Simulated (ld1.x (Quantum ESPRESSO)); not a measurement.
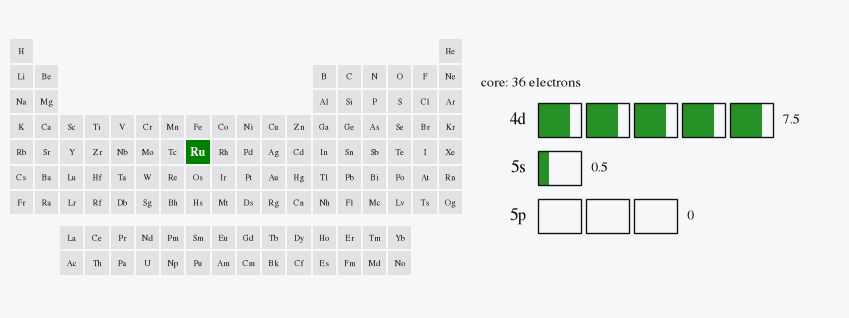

Left, the place of ruthenium in the periodic table; right, the valence shells of the reference configuration: a box for each of the 2l + 1 orbitals, shaded by the share of the shell that is filled, with the electron count at the right.

## Run report: Ru, pseudopotential generation (part 1 of 2)

- system: ruthenium (Ru, Z = 44), core [Kr], reference valence 4d7.5 5s0.5 5p0, valence charge 8.
- method: TM potential, PBE, scalar-relativistic, made with ld1.x (Quantum ESPRESSO) 7.5

### Input
```
 &input
   title='Ru', zed=44., rel=1, dft='PBE', iswitch=3,
   config='[Kr] 4d7.5 5s0.5 5p0',
   nld=3, rlderiv=4.55, eminld=-2.0, emaxld=5.0, deld=0.02
 /
 &inputp
   pseudotype=2, tm=.true., lloc=2,
   nlcc=.false.,
   file_pseudopw='Ru.UPF', file_wfcaegen='ae.wfc', file_wfcncgen='nc.wfc', file_beta='beta', file_chi='chi'
 /
3
5S  1  0   0.50   0.00  3.05  3.05  0.0
5P  2  1   0.00   0.00  4.20  4.20  0.0
4D  3  2   7.50   0.00  1.50  1.50  0.0
 &test
   configts(1)='4d7.5 5s0.5 5p0'
 /
```

### Input of the test run
```
 &input
   title='Ru', zed=44., rel=1, dft='PBE', iswitch=2,
   config='[Kr] 4d7.5 5s0.5 5p0'
 /
 &test
   file_pseudo='Ru.UPF', nconf=8,
   configts(1)='4d7.5 5s0.5 5p0',
   configts(2)='4d7 5s1 5p0',
   configts(3)='4d7 5s0 5p0',
   configts(4)='4d6 5s0 5p0',
   configts(5)='4d6 5s1 5p1',
   configts(6)='4d8 5s0 5p0',
   configts(7)='4d5 5s0 5p0',
   configts(8)='4d6 5s1 5p0'
 /
```

Hardware: 1 CPU thread, shared host.

Command:
```bash
ld1.x < Ru.in > Ru.out
```

### Output
```
     Program LD1 v.7.5
     --------------------------- All-electron run ----------------------------

     Ru
     scalar relativistic calculation

     atomic number is 44.00
     dft =PBE   lsd =0 sic =0 latt =0  beta=0.20 tr2=1.0E-14
     Exchange-correlation= PBE
                           (   1   4   3   4   0   0   0)
     mesh =1233 r(mesh) = 101.06970 a.u. xmin = -7.00 dx = 0.01250
     1 Ry =  13.60569312 eV, c = 137.03599908

     n l     nl                  e(Ry)          e(Ha)          e(eV)
     1 0     1S 1( 2.00)     -1612.2761      -806.1381    -21936.1340
     2 0     2S 1( 2.00)      -231.7119      -115.8559     -3152.6007
     2 1     2P 1( 6.00)      -207.5084      -103.7542     -2823.2959
     3 0     3S 1( 2.00)       -40.7107       -20.3554      -553.8976
     3 1     3P 1( 6.00)       -32.7566       -16.3783      -445.6758
     4 0     4S 1( 2.00)        -5.5052        -2.7526       -74.9014
     4 1     4P 1( 6.00)        -3.3080        -1.6540       -45.0070
     3 2     3D 1(10.00)       -19.9595        -9.9797      -271.5622
     4 2     4D 1( 7.50)        -0.3025        -0.1512        -4.1156
     5 0     5S 1( 0.50)        -0.2792        -0.1396        -3.7989
     5 1     5P 1( 0.00)        -0.0520        -0.0260        -0.7077

     final scf error:  7.2E-15 reached in  30 iterations

     Etot =   -9061.533934 Ry,   -4530.766967 Ha, -123288.449923 eV

     Ekin =    9370.510358 Ry,    4685.255179 Ha,  127492.288342 eV
     Encl =  -21863.903218 Ry,  -10931.951609 Ha, -297473.557658 eV
     Eh   =    3698.761633 Ry,    1849.380816 Ha,   50324.215712 eV
     Exc  =    -266.902707 Ry,    -133.451353 Ha,   -3631.396320 eV

     normalization and overlap integrals

     s(1S/1S) =  1.000000  <r> =   0.0334  <r2> =    0.0015  r(max) =   0.0216
     s(2S/2S) =  1.000000  <r> =   0.1457  <r2> =    0.0250  r(max) =   0.1229
     s(2P/2P) =  1.000000  <r> =   0.1270  <r2> =    0.0197  r(max) =   0.0981
     s(3S/3S) =  1.000000  <r> =   0.4027  <r2> =    0.1856  r(max) =   0.3600
     s(3P/3P) =  1.000000  <r> =   0.4030  <r2> =    0.1888  r(max) =   0.3555
     s(4S/4S) =  1.000000  <r> =   1.0202  <r2> =    1.1804  r(max) =   0.9193
     s(4P/4P) =  1.000000  <r> =   1.1314  <r2> =    1.4703  r(max) =   0.9785
     s(3D/3D) =  1.000000  <r> =   0.3841  <r2> =    0.1767  r(max) =   0.3022
     s(4D/4D) =  1.000000  <r> =   1.7585  <r2> =    3.9440  r(max) =   1.2255
     s(5S/5S) =  1.000000  <r> =   3.4902  <r2> =   14.1872  r(max) =   2.7963
     s(5P/5P) =  1.000000  <r> =   5.6914  <r2> =   39.2577  r(max) =   4.1716

     ------------------------ End of All-electron run ------------------------

     --------------------- Generating NC pseudopotential ---------------------

      Generating local pot.: lloc=2, matching radius rcloc =   1.5000

      Wfc   5S  rcut= 3.052  Using Troullier-Martins method

      Wfc   5P  rcut= 4.224  Using Troullier-Martins method

     ------------------- End of pseudopotential generation -------------------

     --------------------------- All-electron run ----------------------------

     Ru
     scalar relativistic calculation

     atomic number is 44.00
     dft =PBE   lsd =0 sic =0 latt =0  beta=0.20 tr2=1.0E-14
     Exchange-correlation= PBE
                           (   1   4   3   4   0   0   0)
     mesh =1233 r(mesh) = 101.06970 a.u. xmin = -7.00 dx = 0.01250
     1 Ry =  13.60569312 eV, c = 137.03599908

     n l     nl                  e(Ry)          e(Ha)          e(eV)
     1 0     1S 1( 2.00)     -1612.2761      -806.1381    -21936.1340
     2 0     2S 1( 2.00)      -231.7119      -115.8559     -3152.6007
     2 1     2P 1( 6.00)      -207.5084      -103.7542     -2823.2959
     3 0     3S 1( 2.00)       -40.7107       -20.3554      -553.8976
     3 1     3P 1( 6.00)       -32.7566       -16.3783      -445.6758
     4 0     4S 1( 2.00)        -5.5052        -2.7526       -74.9014
     4 1     4P 1( 6.00)        -3.3080        -1.6540       -45.0070
     3 2     3D 1(10.00)       -19.9595        -9.9797      -271.5622
     4 2     4D 1( 7.50)        -0.3025        -0.1512        -4.1156
     5 0     5S 1( 0.50)        -0.2792        -0.1396        -3.7989
     5 1     5P 1( 0.00)        -0.0520        -0.0260        -0.7077

     final scf error:  7.2E-15 reached in  30 iterations

     Etot =   -9061.533934 Ry,   -4530.766967 Ha, -123288.449923 eV

     Ekin =    9370.510358 Ry,    4685.255179 Ha,  127492.288342 eV
     Encl =  -21863.903218 Ry,  -10931.951609 Ha, -297473.557658 eV
     Eh   =    3698.761633 Ry,    1849.380816 Ha,   50324.215712 eV
     Exc  =    -266.902707 Ry,    -133.451353 Ha,   -3631.396320 eV

     normalization and overlap integrals

     s(1S/1S) =  1.000000  <r> =   0.0334  <r2> =    0.0015  r(max) =   0.0216
     s(2S/2S) =  1.000000  <r> =   0.1457  <r2> =    0.0250  r(max) =   0.1229
     s(2P/2P) =  1.000000  <r> =   0.1270  <r2> =    0.0197  r(max) =   0.0981
     s(3S/3S) =  1.000000  <r> =   0.4027  <r2> =    0.1856  r(max) =   0.3600
     s(3P/3P) =  1.000000  <r> =   0.4030  <r2> =    0.1888  r(max) =   0.3555
     s(4S/4S) =  1.000000  <r> =   1.0202  <r2> =    1.1804  r(max) =   0.9193
     s(4P/4P) =  1.000000  <r> =   1.1314  <r2> =    1.4703  r(max) =   0.9785
     s(3D/3D) =  1.000000  <r> =   0.3841  <r2> =    0.1767  r(max) =   0.3022
     s(4D/4D) =  1.000000  <r> =   1.7585  <r2> =    3.9440  r(max) =   1.2255
     s(5S/5S) =  1.000000  <r> =   3.4902  <r2> =   14.1872  r(max) =   2.7963
     s(5P/5P) =  1.000000  <r> =   5.6914  <r2> =   39.2577  r(max) =   4.1716

     ------------------------ End of All-electron run ------------------------

     Computing logarithmic derivative in   4.52483
     Computing logarithmic derivative in   4.52483
     Computing the partial wave expansion
     R is outside the sphere for l=    0 j= 0.00
     R is outside the sphere for l=    1 j= 0.00
       no projector for channel:   2

     ---------------------- Testing the pseudopotential ----------------------

     Ru
     scalar relativistic calculation

     atomic number is 44.00   valence charge is  8.00
     dft =PBE   lsd =0 sic =0 latt =0  beta=0.20 tr2=1.0E-14
     mesh =1233 r(mesh) = 101.06970 xmin = -7.00 dx = 0.01250

     n l     nl             e AE (Ry)        e PS (Ry)    De AE-PS (Ry)
     3 2     4D   1( 7.50)       -0.30249       -0.30249       -0.00000
     1 0     5S   1( 0.50)       -0.27921       -0.27921        0.00000
     2 1     5P   1( 0.00)       -0.05202       -0.05202        0.00000

     eps = 6.5E-15  iter = 25

     Etot =   -9061.533934 Ry,   -4530.766967 Ha, -123288.449923 eV
     Etotps =   -32.419640 Ry,     -16.209820 Ha,    -441.091669 eV

     Ekin =      34.549621 Ry,      17.274811 Ha,     470.071542 eV
     Encl =     -92.629130 Ry,     -46.314565 Ha,   -1260.283517 eV
     Ehrt =      31.914179 Ry,      15.957090 Ha,     434.214530 eV
     Ecxc =      -6.448267 Ry,      -3.224134 Ha,     -87.733149 eV
     Epseu=       0.193957 Ry,       0.096979 Ha,       2.638925 eV

     ---------------------- End of pseudopotential test ----------------------
```

### Output of the test run (extracts)
```
     ---------------------- Testing the pseudopotential ----------------------

     Ru
     scalar relativistic calculation

     atomic number is 44.00   valence charge is  8.00
     dft =PBE   lsd =0 sic =0 latt =0  beta=0.20 tr2=1.0E-14
     mesh =1233 r(mesh) = 101.06970 xmin = -7.00 dx = 0.01250

     n l     nl             e AE (Ry)        e PS (Ry)    De AE-PS (Ry)
     3 2     4D   1( 7.50)       -0.30249       -0.30249       -0.00000
     1 0     5S   1( 0.50)       -0.27921       -0.27921        0.00000
     2 1     5P   1( 0.00)       -0.05202       -0.05202        0.00000

     eps = 5.3E-15  iter = 24

     Etot =   -9061.533934 Ry,   -4530.766967 Ha, -123288.449923 eV
     Etotps =   -32.419640 Ry,     -16.209820 Ha,    -441.091670 eV

     Ekin =      34.549621 Ry,      17.274811 Ha,     470.071542 eV
     Encl =     -92.629130 Ry,     -46.314565 Ha,   -1260.283519 eV
     Ehrt =      31.914179 Ry,      15.957090 Ha,     434.214531 eV
     Ecxc =      -6.448268 Ry,      -3.224134 Ha,     -87.733149 eV
     Epseu=       0.193957 Ry,       0.096979 Ha,       2.638925 eV

     ---------------------- End of pseudopotential test ----------------------

     ---------------------- Testing the pseudopotential ----------------------

     Ru
     scalar relativistic calculation

     atomic number is 44.00   valence charge is  8.00
     dft =PBE   lsd =0 sic =0 latt =0  beta=0.20 tr2=1.0E-14
     mesh =1233 r(mesh) = 101.06970 xmin = -7.00 dx = 0.01250

     n l     nl             e AE (Ry)        e PS (Ry)    De AE-PS (Ry)
     3 2     4D   1( 7.00)       -0.38235       -0.38375        0.00141
     1 0     5S   1( 1.00)       -0.31159       -0.31096       -0.00062
     2 1     5P   1( 0.00)       -0.06706       -0.06663       -0.00043

     eps = 6.4E-15  iter = 28

     Etot =   -9061.510603 Ry,   -4530.755302 Ha, -123288.132501 eV
     Etotps =   -32.395900 Ry,     -16.197950 Ha,    -440.768671 eV
     dEtot_ae =       0.023330 Ry
     dEtot_ps =       0.023740 Ry,   Delta E=      -0.000410 Ry

     Ekin =      33.644287 Ry,      16.822143 Ha,     457.753843 eV
     Encl =     -91.407304 Ry,     -45.703652 Ha,   -1243.659729 eV
     Ehrt =      31.264591 Ry,      15.632296 Ha,     425.376433 eV
     Ecxc =      -6.323538 Ry,      -3.161769 Ha,     -86.036116 eV
     Epseu=       0.426064 Ry,       0.213032 Ha,       5.796897 eV

     ---------------------- End of pseudopotential test ----------------------

     ---------------------- Testing the pseudopotential ----------------------

     Ru
     scalar relativistic calculation

     atomic number is 44.00   valence charge is  8.00
     dft =PBE   lsd =0 sic =0 latt =0  beta=0.20 tr2=1.0E-14
     mesh =1233 r(mesh) = 101.06970 xmin = -7.00 dx = 0.01250

     n l     nl             e AE (Ry)        e PS (Ry)    De AE-PS (Ry)
     3 2     4D   1( 7.00)       -0.92189       -0.92026       -0.00163
     1 0     5S   1( 0.00)       -0.77142       -0.76851       -0.00290
     2 1     5P   1( 0.00)       -0.44984       -0.47961        0.02977  !

     eps = 5.0E-15  iter = 13

     Etot =   -9060.974636 Ry,   -4530.487318 Ha, -123280.840289 eV
     Etotps =   -31.861288 Ry,     -15.930644 Ha,    -433.494902 eV
     dEtot_ae =       0.559298 Ry
     dEtot_ps =       0.558352 Ry,   Delta E=       0.000946 Ry

     Ekin =      34.428728 Ry,      17.214364 Ha,     468.426707 eV
     Encl =     -87.468198 Ry,     -43.734099 Ha,   -1190.065465 eV
     Ehrt =      27.187365 Ry,      13.593682 Ha,     369.902943 eV
     Ecxc =      -6.009182 Ry,      -3.004591 Ha,     -81.759087 eV

     ---------------------- End of pseudopotential test ----------------------

     ---------------------- Testing the pseudopotential ----------------------

     Ru
     scalar relativistic calculation

     atomic number is 44.00   valence charge is  8.00
     dft =PBE   lsd =0 sic =0 latt =0  beta=0.20 tr2=1.0E-14
     mesh =1233 r(mesh) = 101.06970 xmin = -7.00 dx = 0.01250

     n l     nl             e AE (Ry)        e PS (Ry)    De AE-PS (Ry)
     3 2     4D   1( 6.00)       -1.77401       -1.77709        0.00308
     1 0     5S   1( 0.00)       -1.40128       -1.39510       -0.00618  !
     2 1     5P   1( 0.00)       -0.98924       -0.98924        0.00000

     eps = 9.5E-15  iter = 10

     Etot =   -9059.637961 Ry,   -4529.818980 Ha, -123262.653900 eV
     Etotps =   -30.524509 Ry,     -15.262255 Ha,    -415.307104 eV
     dEtot_ae =       1.895973 Ry
     dEtot_ps =       1.895131 Ry,   Delta E=       0.000842 Ry

     Ekin =      32.549619 Ry,      16.274809 Ha,     442.860127 eV
     Encl =     -79.206035 Ry,     -39.603018 Ha,   -1077.653007 eV
     Ehrt =      21.406936 Ry,      10.703468 Ha,     291.256199 eV
     Ecxc =      -5.275029 Ry,      -2.637514 Ha,     -71.770423 eV

     ---------------------- End of pseudopotential test ----------------------

     ---------------------- Testing the pseudopotential ----------------------

     Ru
     scalar relativistic calculation

     atomic number is 44.00   valence charge is  8.00
     dft =PBE   lsd =0 sic =0 latt =0  beta=0.20 tr2=1.0E-14
     mesh =1233 r(mesh) = 101.06970 xmin = -7.00 dx = 0.01250

     n l     nl             e AE (Ry)        e PS (Ry)    De AE-PS (Ry)
     3 2     4D   1( 6.00)       -0.67286       -1.13686        0.46400  !
     1 0     5S   1( 1.00)       -0.45387       -0.86262        0.40875  !
     2 1     5P   1( 1.00)       -0.15422       -0.15422        0.00000

     eps = 8.1E-15  iter = 41

     Etot =   -9061.095102 Ry,   -4530.547551 Ha, -123282.479317 eV
     Etotps =   -31.804081 Ry,     -15.902041 Ha,    -432.716568 eV
     dEtot_ae =       0.438831 Ry
     dEtot_ps =       0.615559 Ry,   Delta E=      -0.176727 Ry

     Ekin =      31.724803 Ry,      15.862402 Ha,     431.637934 eV
     Encl =     -84.145509 Ry,     -42.072754 Ha,   -1144.857968 eV
     Ehrt =      25.633891 Ry,      12.816945 Ha,     348.766848 eV
     Ecxc =      -5.674206 Ry,      -2.837103 Ha,     -77.201510 eV
     Epseu=       0.656940 Ry,       0.328470 Ha,       8.938129 eV

     ---------------------- End of pseudopotential test ----------------------
```

(Continued in part 2.) Outcome of the run: generated, with a ghost state.

Run time: the run behind this took 1.8 s (wall time) on one thread (processor not recorded).
